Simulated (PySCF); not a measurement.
## Electronic structure of C4H4N2O (SMILES O=Cn1ccnc1) in real space

| atom | x (Å) | y (Å) | z (Å) |
| --- | --- | --- | --- |
| O | -2.5162 | 0.9190 | -0.2954 |
| C | -1.6884 | 0.1137 | -0.6034 |
| N | -0.4055 | 0.0825 | -0.1029 |
| C | 0.5979 | -0.8170 | -0.4146 |
| C | 1.6743 | -0.4495 | 0.3229 |
| N | 1.3733 | 0.6514 | 1.0843 |
| C | 0.1478 | 0.9477 | 0.8198 |
| H | -1.8625 | -0.7006 | -1.3298 |
| H | 0.4465 | -1.6113 | -1.1157 |
| H | 2.6488 | -0.8919 | 0.3668 |
| H | -0.4105 | 1.7587 | 1.2421 |

Geometry: GFN2-xTB.

Level of theory: PySCF, PBE0/pcSseg-1, SCF density, gas phase, non-relativistic.

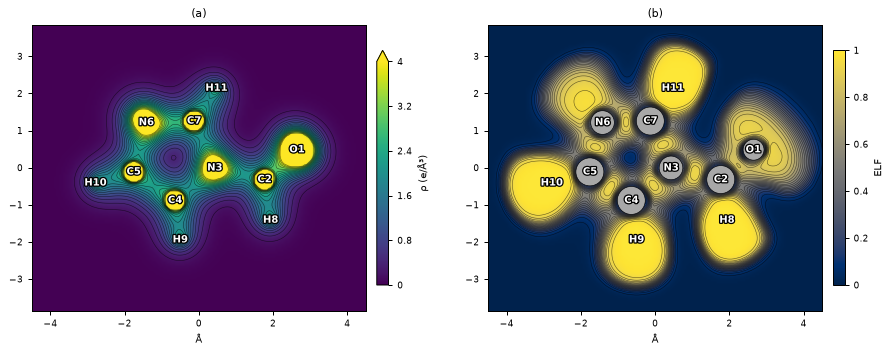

Figure 1. (a) electron density; (b) ELF on the molecular plane. Grey discs cover the atomic cores in the ELF map.

> Read the bonding off the picture.

- The section cuts through O, C, N and H sites.
- C–O (1.20 Å): ρ is about 3.4 e/Å³ halfway; the ELF peaks at about 0.85 between the atoms (a multiple bond).
- C–N (1.29 Å): ρ at the midpoint is about 2.7 e/Å³; the ELF peaks at about 0.90 between the atoms; a covalent bond.
- C–C (1.36 Å): ρ is about 2.2 e/Å³ halfway; the ELF peaks at about 0.95 between the atoms (localised, covalent bonding).
- C–H (1.07 Å): the density is about 2.1 e/Å³ at the midpoint; the ELF climbs to about 1 towards the hydrogen, as it does in any bond to H; an ordinary covalent bond to hydrogen.
- C–N (1.37 Å): ρ at the midpoint is about 2.3 e/Å³; the ELF peaks at about 0.90 between the atoms (a covalent bond).
- The ELF also peaks beside O1 and N6, away from the bonds: lone-pair regions.

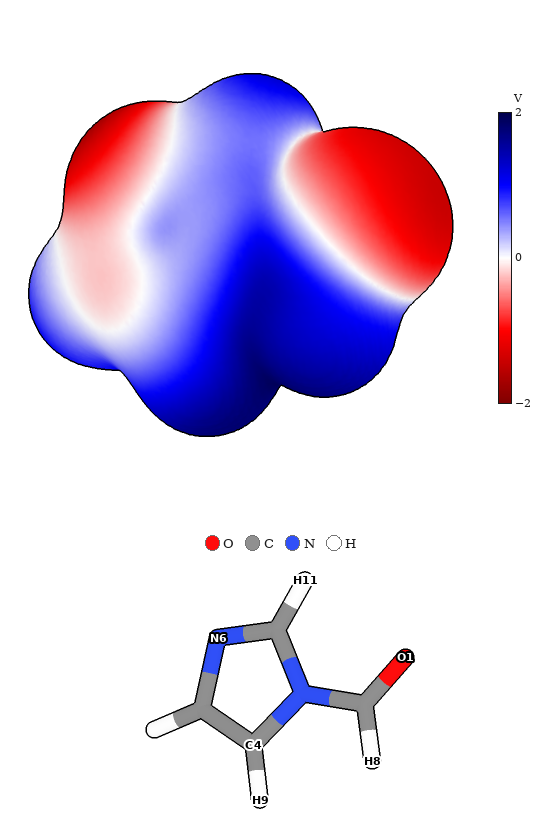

Figure 2. The molecular electrostatic potential painted on the density surface at 0.002 e/bohr³, seen at a tilt; red is negative and blue positive. The bare structure is drawn below in the same view.

> Where is the surface potential most negative and most positive?

The most negative region (about −1.8 V, or −42 kcal/mol for a unit charge) lies over N6, the most positive (about +1.9 V, or +44 kcal/mol for a unit charge) over H8 and H9. N6 is a likely acceptor of a hydrogen bond.

> What dipole moment does the calculation give?

Its dipole moment is 3.15 D.

The PBE0/pcSseg-1 NMR shielding run behind this (11 atoms in its input) took 15 s on one thread of Arm Neoverse V2, with a peak memory of 0.65 GiB. The host was shared with other jobs, which can slow a run.
